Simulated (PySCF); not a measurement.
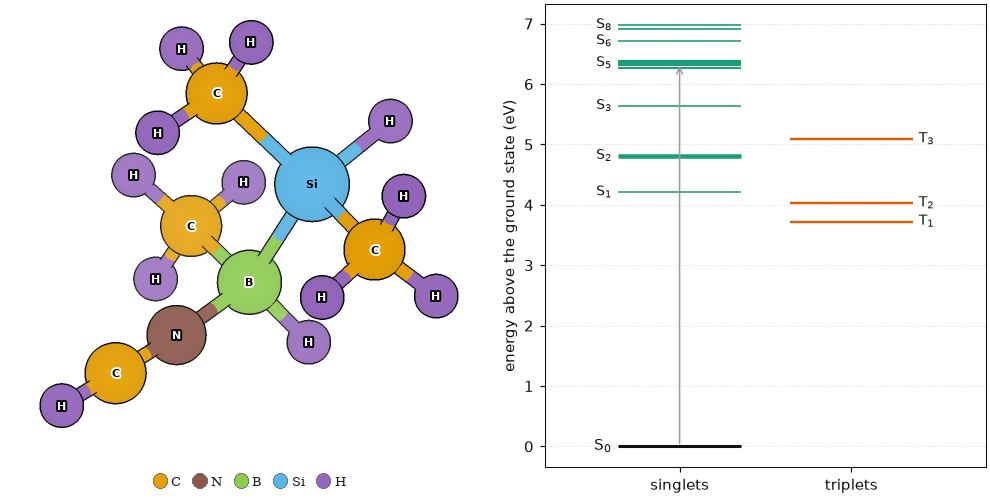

State diagram of C₄H₁₂BNSi, SMILES C#[N+][B@@H-](C)[SiH](C)C. Vertical TDDFT excitations, CAM-B3LYP/def2-SVPD in PySCF 2.14.0, at a GFN2-xTB geometry (no frequency check), gas phase. Triplets in the Tamm-Dancoff approximation; only the lowest 8 singlets and 3 triplets were computed. Thicker singlet lines are brighter; the arrow marks the brightest.

Question: What character does the calculation give T1?

Answer: Mainly HOMO → LUMO (91 %).

Question: How many of the triplet levels drawn lie below S1?

Answer: 2 of 3 (T1 3.72 eV, T2 4.02 eV, T3 5.09 eV; S1 4.21 eV).

Question: What are the energy, strength and character of the state that the arrow marks?

Answer: S5 at 6.35 eV (195 nm), f = 0.212, mainly HOMO−1 → LUMO+1 (68 %).

Caveats: the tight-binding geometry is rougher than a DFT one and adds to the error; one conformer of a flexible molecule; core orbitals are frozen in the response.

Time and hardware: the TDDFT CAM-B3LYP/def2-SVPD run behind this (19 atoms in its input) needed 71 s of wall time on one thread of Arm Neoverse V1, with a peak memory of 1.2 GiB. The host was shared, so the time is rough.
